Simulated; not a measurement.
**C$_{2}$H$_{10}$AlN: geometry relaxation (part 2 of 2)**

The same run, continued: C$_{2}$H$_{10}$AlN; RKS PBE0-D4/def2-TZVP. The geometry is a transition state displaced along its imaginary mode. The reaction was set up to form Al1–N6 and H2–H5 and to break Al1–H2 and H5–N6 (atoms counted from 1 in the order of the input); sticks are drawn by distance alone.

Geometry of the input (Å):
```
Al 0.0008  -0.0127  -0.0078
H  0.2233  1.7386  0.8377
C  -0.1856  0.3923  -1.9156
C  1.4446  -1.1026  0.7447
H  -0.3486  1.4706  1.0384
N  -1.5247  0.1162  1.0008
H  0.7352  0.6907  -2.4231
H  -0.9383  1.1609  -2.1124
H  -0.5343  -0.5234  -2.4155
H  1.5131  -1.0238  1.8330
H  2.4385  -0.9113  0.3340
H  1.2118  -2.1537  0.5212
H  -2.4095  0.4373  0.6436
H  -1.6263  -0.2793  1.9208
```

**Trajectory as extended XYZ, continued**
```
14
Properties=species:S:1:pos:R:3:forces:R:3 step=7 energy=-10319.06974
Al   -0.2285   -0.2957   -0.0262    0.0080  -0.0156  -0.0117
H     0.9122    2.1317    0.6376   -0.0019   0.0038   0.0033
C    -0.2817    0.3541   -1.8705   -0.0053  -0.1031   0.0723
C     1.3440   -1.1340    0.7811   -0.1097  -0.0216  -0.0748
H     0.2624    2.0889    1.0091    0.0057  -0.0002  -0.0033
N    -1.7188   -0.2071    0.9380    0.0064  -0.0151  -0.0127
H     0.6846    0.7597   -2.1776    0.0362   0.0793  -0.0235
H    -1.0427    1.1225   -2.0184   -0.0113   0.0776  -0.0107
H    -0.5111   -0.4564   -2.5686   -0.0145  -0.0566  -0.0145
H     1.3564   -1.0310    1.8677    0.0361   0.0427   0.0635
H     2.2693   -0.7140    0.3818    0.0758   0.0488   0.0281
H     1.3732   -2.2063    0.5668   -0.0183  -0.0543  -0.0279
H    -2.5993    0.1514    0.6042    0.0140  -0.0099   0.0350
H    -1.8198   -0.5640    1.8748   -0.0212   0.0242  -0.0229
14
Properties=species:S:1:pos:R:3:forces:R:3 step=8 energy=-10319.07171
Al   -0.2266   -0.2994   -0.0293    0.0027  -0.0021  -0.0028
H     0.9202    2.1459    0.6401   -0.0084  -0.0037   0.0032
C    -0.2850    0.3494   -1.8729   -0.0114  -0.0064   0.0106
C     1.3418   -1.1400    0.7811   -0.0165  -0.0017   0.0023
H     0.2665    2.0774    1.0012    0.0085   0.0084  -0.0004
N    -1.7168   -0.2092    0.9353    0.0114   0.0030  -0.0051
H     0.6696    0.7862   -2.1804    0.0076   0.0056  -0.0003
H    -1.0604    1.1066   -2.0214    0.0017  -0.0053   0.0017
H    -0.4959   -0.4670   -2.5722    0.0013  -0.0024   0.0018
H     1.3415   -1.0515    1.8714   -0.0027  -0.0015  -0.0047
H     2.2744   -0.7033    0.4121    0.0066   0.0066  -0.0018
H     1.3815   -2.2093    0.5469   -0.0013   0.0004  -0.0034
H    -2.5942    0.1626    0.6098   -0.0001  -0.0002  -0.0006
H    -1.8164   -0.5486    1.8782    0.0004  -0.0006  -0.0003
14
Properties=species:S:1:pos:R:3:forces:R:3 step=9 energy=-10319.07213
Al   -0.2279   -0.2984   -0.0280    0.0025  -0.0045  -0.0041
H     0.9248    2.1429    0.6363    0.0033   0.0008  -0.0015
C    -0.2865    0.3456   -1.8725    0.0012  -0.0010   0.0051
C     1.3393   -1.1422    0.7797   -0.0037   0.0031  -0.0024
H     0.2736    2.0885    1.0034   -0.0017   0.0026   0.0026
N    -1.7161   -0.2029    0.9383   -0.0015   0.0016   0.0018
H     0.6623    0.8002   -2.1735   -0.0012   0.0013  -0.0008
H    -1.0750    1.0873   -2.0286   -0.0014  -0.0015  -0.0002
H    -0.4758   -0.4765   -2.5712    0.0020  -0.0016   0.0003
H     1.3296   -1.0755    1.8714   -0.0014  -0.0019   0.0000
H     2.2712   -0.6902    0.4269    0.0003   0.0002   0.0020
H     1.3898   -2.2061    0.5237    0.0005   0.0001  -0.0026
H    -2.5935    0.1692    0.6127    0.0017  -0.0006   0.0015
H    -1.8156   -0.5421    1.8813   -0.0004   0.0014  -0.0017
14
Properties=species:S:1:pos:R:3:forces:R:3 step=10 energy=-10319.07100 accepted=F
Al   -0.2346   -0.2966   -0.0231   -0.0147  -0.0139   0.0004
H     0.9543    2.1442    0.6215   -0.0158   0.0047   0.0122
C    -0.2934    0.3325   -1.8710    0.0014   0.0384  -0.1139
C     1.3294   -1.1504    0.7763    0.1186  -0.0643   0.0528
H     0.3082    2.1212    1.0015    0.0166  -0.0042  -0.0125
N    -1.7180   -0.1870    0.9479   -0.0094   0.0083   0.0108
H     0.6297    0.8587   -2.1482   -0.1089  -0.0608   0.0156
H    -1.1342    1.0127   -2.0553    0.0940  -0.0755   0.0091
H    -0.3975   -0.5107   -2.5687    0.0159   0.1081   0.0717
H     1.2806   -1.1698    1.8730    0.0182  -0.0069  -0.1483
H     2.2594   -0.6389    0.4910   -0.1195  -0.0858   0.0470
H     1.4241   -2.1922    0.4352    0.0013   0.1528   0.0572
H    -2.5931    0.1931    0.6252    0.0042  -0.0032   0.0040
H    -1.8147   -0.5170    1.8946   -0.0021   0.0022  -0.0060
14
Properties=species:S:1:pos:R:3:forces:R:3 step=11 energy=-10319.07177 accepted=F
Al   -0.2296   -0.3015   -0.0289   -0.0058   0.0289   0.0210
H     0.9286    2.1391    0.6323   -0.0437   0.0008   0.0272
C    -0.2871    0.3431   -1.8717   -0.0201  -0.0053  -0.0213
C     1.3371   -1.1431    0.7785    0.0023  -0.0255   0.0164
H     0.2777    2.0942    1.0043    0.0465   0.0029  -0.0267
N    -1.7148   -0.1955    0.9416    0.1366  -0.0164  -0.0848
H     0.6542    0.8137   -2.1703    0.0098   0.0057   0.0071
H    -1.0882    1.0703   -2.0330    0.0032  -0.0054   0.0015
H    -0.4580   -0.4829   -2.5705   -0.0016  -0.0023  -0.0051
H     1.3169   -1.0962    1.8712   -0.0027  -0.0011  -0.0066
H     2.2694   -0.6798    0.4430    0.0053   0.0126  -0.0054
H     1.3984   -2.2019    0.5042    0.0015  -0.0047   0.0000
H    -2.5901    0.1740    0.6174   -0.1277   0.0599  -0.0578
H    -1.8145   -0.5338    1.8816   -0.0035  -0.0501   0.1345
14
Properties=species:S:1:pos:R:3:forces:R:3 step=12 energy=-10319.07229
Al   -0.2288   -0.2996   -0.0282   -0.0007  -0.0012  -0.0002
H     0.9283    2.1471    0.6369   -0.0012   0.0010   0.0014
C    -0.2873    0.3434   -1.8727    0.0001  -0.0005   0.0000
C     1.3381   -1.1438    0.7789   -0.0003   0.0000  -0.0005
H     0.2775    2.0960    1.0054    0.0028   0.0012  -0.0010
N    -1.7161   -0.2014    0.9391    0.0055   0.0009  -0.0026
H     0.6585    0.8056   -2.1716   -0.0003   0.0012   0.0004
H    -1.0814    1.0784   -2.0315   -0.0022  -0.0010  -0.0005
H    -0.4677   -0.4807   -2.5715    0.0016  -0.0014   0.0000
H     1.3239   -1.0862    1.8709   -0.0014  -0.0020   0.0014
H     2.2700   -0.6858    0.4336    0.0001   0.0013   0.0010
H     1.3935   -2.2053    0.5142    0.0004  -0.0005  -0.0024
H    -2.5932    0.1716    0.6140   -0.0039   0.0018  -0.0011
H    -1.8153   -0.5395    1.8824   -0.0006  -0.0010   0.0040
14
Properties=species:S:1:pos:R:3:forces:R:3 step=13 energy=-10319.07198 accepted=F
Al   -0.2348   -0.3022   -0.0262   -0.0164   0.0065   0.0131
H     0.9573    2.1659    0.6319   -0.0140   0.0015   0.0093
C    -0.2941    0.3300   -1.8728   -0.0113   0.0241  -0.0972
C     1.3292   -1.1533    0.7754    0.0898  -0.0636   0.0479
H     0.3088    2.1294    1.0062    0.0135  -0.0033  -0.0101
N    -1.7160   -0.1845    0.9480    0.0209  -0.0059  -0.0144
H     0.6274    0.8552   -2.1527   -0.0728  -0.0409   0.0165
H    -1.1342    1.0103   -2.0551    0.0714  -0.0575   0.0083
H    -0.4002   -0.5110   -2.5713    0.0112   0.0791   0.0530
H     1.2795   -1.1711    1.8711    0.0122  -0.0039  -0.1119
H     2.2595   -0.6450    0.4912   -0.0860  -0.0547   0.0309
H     1.4246   -2.1949    0.4379    0.0000   0.1117   0.0411
H    -2.5922    0.1906    0.6242   -0.0190   0.0121  -0.0087
H    -1.8145   -0.5196    1.8920    0.0005  -0.0052   0.0223
14
Properties=species:S:1:pos:R:3:forces:R:3 step=14 energy=-10319.07273
Al   -0.2317   -0.3018   -0.0278   -0.0039   0.0004   0.0024
H     0.9407    2.1583    0.6370    0.0009   0.0020   0.0006
C    -0.2906    0.3360   -1.8736    0.0032   0.0017   0.0009
C     1.3341   -1.1495    0.7767   -0.0001   0.0042  -0.0025
H     0.2911    2.1136    1.0079    0.0001  -0.0022  -0.0014
N    -1.7159   -0.1937    0.9429   -0.0040   0.0017   0.0035
H     0.6429    0.8291   -2.1619   -0.0016  -0.0005  -0.0010
H    -1.1067    1.0436   -2.0439   -0.0037   0.0015  -0.0015
H    -0.4338   -0.4955   -2.5720    0.0021  -0.0021  -0.0035
H     1.3032   -1.1279    1.8695   -0.0004  -0.0019   0.0060
H     2.2640   -0.6672    0.4604    0.0017  -0.0003   0.0007
H     1.4087   -2.2005    0.4774    0.0029  -0.0049  -0.0027
H    -2.5920    0.1830    0.6192    0.0031  -0.0013   0.0018
H    -1.8138   -0.5277    1.8880   -0.0003   0.0016  -0.0033
14
Properties=species:S:1:pos:R:3:forces:R:3 step=15 energy=-10319.07291
Al   -0.2350   -0.3020   -0.0260   -0.0025   0.0001   0.0012
H     0.9541    2.1646    0.6332   -0.0005   0.0009   0.0007
C    -0.2939    0.3302   -1.8737   -0.0078   0.0046  -0.0316
C     1.3301   -1.1538    0.7754    0.0258  -0.0243   0.0163
H     0.3042    2.1197    1.0036   -0.0002  -0.0012  -0.0006
N    -1.7159   -0.1838    0.9483    0.0015   0.0003   0.0000
H     0.6261    0.8558   -2.1511   -0.0261  -0.0133   0.0039
H    -1.1332    1.0086   -2.0566    0.0283  -0.0221   0.0023
H    -0.3976   -0.5088   -2.5721    0.0052   0.0316   0.0203
H     1.2813   -1.1715    1.8691    0.0059  -0.0020  -0.0431
H     2.2580   -0.6458    0.4910   -0.0292  -0.0203   0.0128
H     1.4262   -2.1933    0.4389    0.0014   0.0437   0.0159
H    -2.5913    0.1952    0.6256   -0.0022   0.0022  -0.0012
H    -1.8132   -0.5152    1.8943    0.0004   0.0000   0.0030
14
Properties=species:S:1:pos:R:3:forces:R:3 step=16 energy=-10319.07304
Al   -0.2352   -0.3045   -0.0272   -0.0004   0.0096   0.0057
H     0.9515    2.1659    0.6350   -0.0039   0.0015   0.0032
C    -0.2939    0.3290   -1.8746   -0.0062  -0.0007  -0.0184
C     1.3302   -1.1553    0.7749    0.0117  -0.0163   0.0084
H     0.3014    2.1200    1.0051    0.0042  -0.0017  -0.0035
N    -1.7148   -0.1821    0.9487    0.0076  -0.0010  -0.0044
H     0.6246    0.8566   -2.1514   -0.0122  -0.0067   0.0038
H    -1.1341    1.0054   -2.0577    0.0133  -0.0106   0.0019
H    -0.3954   -0.5089   -2.5737    0.0033   0.0146   0.0083
H     1.2799   -1.1758    1.8677    0.0020  -0.0004  -0.0201
H     2.2575   -0.6456    0.4937   -0.0146  -0.0081   0.0051
H     1.4292   -2.1932    0.4367    0.0019   0.0195   0.0065
H    -2.5895    0.1989    0.6268   -0.0067   0.0033  -0.0035
H    -1.8113   -0.5108    1.8955    0.0000  -0.0029   0.0070
14
Properties=species:S:1:pos:R:3:forces:R:3 step=17 energy=-10319.07313
Al   -0.2351   -0.3032   -0.0264   -0.0008  -0.0015  -0.0004
H     0.9508    2.1686    0.6365    0.0008   0.0006  -0.0002
C    -0.2943    0.3271   -1.8751    0.0009   0.0011   0.0001
C     1.3297   -1.1569    0.7742    0.0009   0.0010   0.0000
H     0.2998    2.1162    1.0039   -0.0008  -0.0004   0.0002
N    -1.7139   -0.1780    0.9505    0.0021   0.0002  -0.0011
H     0.6214    0.8600   -2.1495   -0.0009   0.0003   0.0004
H    -1.1374    0.9984   -2.0607   -0.0005  -0.0008  -0.0009
H    -0.3883   -0.5111   -2.5740    0.0001  -0.0006   0.0008
H     1.2769   -1.1848    1.8661    0.0000  -0.0014   0.0000
H     2.2557   -0.6424    0.4992   -0.0006   0.0002   0.0009
H     1.4335   -2.1913    0.4291   -0.0006   0.0002  -0.0007
H    -2.5884    0.2038    0.6286   -0.0001   0.0003   0.0007
H    -1.8103   -0.5065    1.8976   -0.0005   0.0007   0.0001
14
Properties=species:S:1:pos:R:3:forces:R:3 step=18 energy=-10319.07322
Al   -0.2361   -0.3052   -0.0268   -0.0005   0.0018   0.0011
H     0.9504    2.1749    0.6396    0.0011   0.0009  -0.0002
C    -0.2956    0.3220   -1.8766    0.0029   0.0009   0.0007
C     1.3282   -1.1615    0.7722    0.0029   0.0008  -0.0009
H     0.2985    2.1169    1.0045   -0.0004  -0.0003   0.0000
N    -1.7115   -0.1693    0.9539   -0.0013   0.0000   0.0005
H     0.6121    0.8718   -2.1446   -0.0034  -0.0015   0.0006
H    -1.1495    0.9774   -2.0690    0.0009  -0.0021  -0.0004
H    -0.3681   -0.5184   -2.5755   -0.0003   0.0009   0.0013
H     1.2661   -1.2115    1.8629    0.0001  -0.0012  -0.0039
H     2.2518   -0.6329    0.5159   -0.0044  -0.0028   0.0021
H     1.4451   -2.1877    0.4070   -0.0007   0.0034   0.0013
H    -2.5848    0.2166    0.6334    0.0040  -0.0025   0.0027
H    -1.8065   -0.4933    1.9028   -0.0009   0.0016  -0.0048
14
Properties=species:S:1:pos:R:3:forces:R:3 step=19 energy=-10319.07325
Al   -0.2374   -0.3062   -0.0263   -0.0032  -0.0011   0.0011
H     0.9550    2.1866    0.6420   -0.0036  -0.0007   0.0018
C    -0.2975    0.3161   -1.8777    0.0017   0.0048  -0.0084
C     1.3259   -1.1665    0.7703    0.0129  -0.0059   0.0055
H     0.3020    2.1214    1.0040    0.0038   0.0009  -0.0018
N    -1.7098   -0.1609    0.9577    0.0026  -0.0001  -0.0018
H     0.6000    0.8863   -2.1391   -0.0127  -0.0072   0.0016
H    -1.1647    0.9519   -2.0784    0.0111  -0.0082   0.0012
H    -0.3445   -0.5273   -2.5757    0.0003   0.0104   0.0084
H     1.2522   -1.2443    1.8591    0.0028   0.0005  -0.0198
H     2.2469   -0.6217    0.5374   -0.0158  -0.0116   0.0058
H     1.4580   -2.1823    0.3804   -0.0018   0.0186   0.0076
H    -2.5819    0.2287    0.6385    0.0021  -0.0016   0.0015
H    -1.8040   -0.4820    1.9076   -0.0004   0.0011  -0.0027
14
Properties=species:S:1:pos:R:3:forces:R:3 step=20 energy=-10319.07328
Al   -0.2372   -0.3059   -0.0263   -0.0024  -0.0008   0.0010
H     0.9548    2.1857    0.6415   -0.0022  -0.0005   0.0010
C    -0.2973    0.3169   -1.8775    0.0016   0.0022  -0.0011
C     1.3261   -1.1660    0.7706    0.0043  -0.0003   0.0014
H     0.3021    2.1215    1.0040    0.0024   0.0006  -0.0011
N    -1.7099   -0.1620    0.9572    0.0030  -0.0004  -0.0022
H     0.6011    0.8845   -2.1401   -0.0041  -0.0022   0.0005
H    -1.1628    0.9548   -2.0772    0.0027  -0.0023   0.0003
H    -0.3475   -0.5260   -2.5754    0.0000   0.0020   0.0025
H     1.2536   -1.2409    1.8592    0.0007   0.0000  -0.0059
H     2.2474   -0.6233    0.5356   -0.0053  -0.0037   0.0021
H     1.4565   -2.1825    0.3834   -0.0012   0.0055   0.0017
H    -2.5824    0.2265    0.6377    0.0010  -0.0005   0.0010
H    -1.8042   -0.4833    1.9070   -0.0004   0.0004  -0.0013
14
Properties=species:S:1:pos:R:3:forces:R:3 step=21 energy=-10319.07328
Al   -0.2373   -0.3060   -0.0262   -0.0021  -0.0006   0.0010
H     0.9557    2.1869    0.6411   -0.0010  -0.0003   0.0004
C    -0.2975    0.3164   -1.8775    0.0006   0.0009   0.0008
C     1.3258   -1.1664    0.7705    0.0003   0.0005   0.0003
H     0.3032    2.1232    1.0039    0.0011   0.0003  -0.0004
N    -1.7098   -0.1616    0.9574    0.0030   0.0002  -0.0019
H     0.5995    0.8861   -2.1398   -0.0003  -0.0001  -0.0001
H    -1.1645    0.9519   -2.0780   -0.0001  -0.0001   0.0000
H    -0.3452   -0.5269   -2.5749    0.0000  -0.0006   0.0003
H     1.2517   -1.2449    1.8586   -0.0001   0.0000  -0.0004
H     2.2468   -0.6222    0.5388   -0.0005  -0.0003   0.0002
H     1.4579   -2.1814    0.3804   -0.0003   0.0003  -0.0004
H    -2.5819    0.2280    0.6383   -0.0005  -0.0003   0.0000
H    -1.8042   -0.4831    1.9072   -0.0001   0.0000   0.0003
14
Properties=species:S:1:pos:R:3:forces:R:3 step=22 energy=-10319.07328
Al   -0.2375   -0.3061   -0.0260   -0.0006   0.0011   0.0011
H     0.9570    2.1883    0.6406    0.0004   0.0000  -0.0003
C    -0.2979    0.3156   -1.8774   -0.0008  -0.0010   0.0004
C     1.3252   -1.1672    0.7702   -0.0010   0.0004   0.0000
H     0.3047    2.1248    1.0038   -0.0003   0.0000   0.0002
N    -1.7093   -0.1596    0.9583    0.0006  -0.0017  -0.0016
H     0.5971    0.8887   -2.1390    0.0013   0.0006  -0.0001
H    -1.1671    0.9475   -2.0795   -0.0008   0.0007   0.0001
H    -0.3412   -0.5283   -2.5744    0.0002  -0.0008  -0.0009
H     1.2488   -1.2515    1.8577   -0.0002   0.0000   0.0013
H     2.2457   -0.6201    0.5436    0.0015   0.0010  -0.0005
H     1.4602   -2.1798    0.3751    0.0001  -0.0012  -0.0007
H    -2.5821    0.2279    0.6385   -0.0002   0.0015   0.0002
H    -1.8035   -0.4804    1.9082    0.0000  -0.0004   0.0008
```

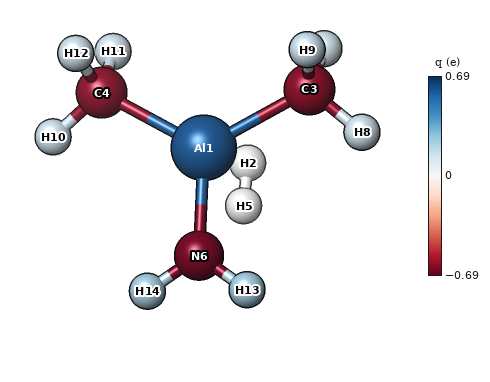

**Figure 1.** Mulliken charges, as the colour of each atom (ball-and-stick view, seen at a tilt; atoms are numbered from 1 in the order of the input). By element: Al +0.59, H +0.01 to +0.23, C −0.62 and N −0.66 e.

A run of the PBE0-D4/def2-TZVP calculation behind this (14 atoms in its input) needed 60 s on 4 threads of Arm Neoverse V1. Launch command: `dft run in.yaml --threads 4 --pin off --events-out ev --progress --plain --max-ram 9574MiB`. The host was shared, so the time is rough. The program was a development build.
